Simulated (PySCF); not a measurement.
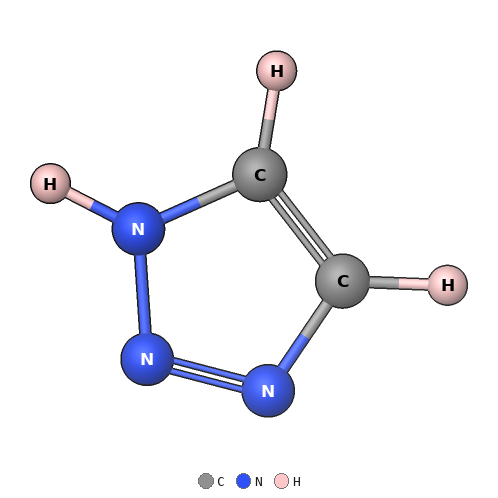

All atoms lie in one plane, which faces the viewer. The geometry was computed by an optimisation with GFN2-xTB. No frequency run is at hand to confirm it as a minimum.

### Which symmetry elements does this geometry have?

It has 1 mirror plane, so the point group is Cs. The group has 2 operations. The geometry is achiral, and symmetry allows a dipole moment.

Time and hardware: the TDDFT wB97X-D/def2-SVPD run behind this (8 atoms in its input) needed 9.4 s of wall time on one thread of Arm Neoverse V2, with a peak memory of 0.51 GiB. The host was shared with other jobs.
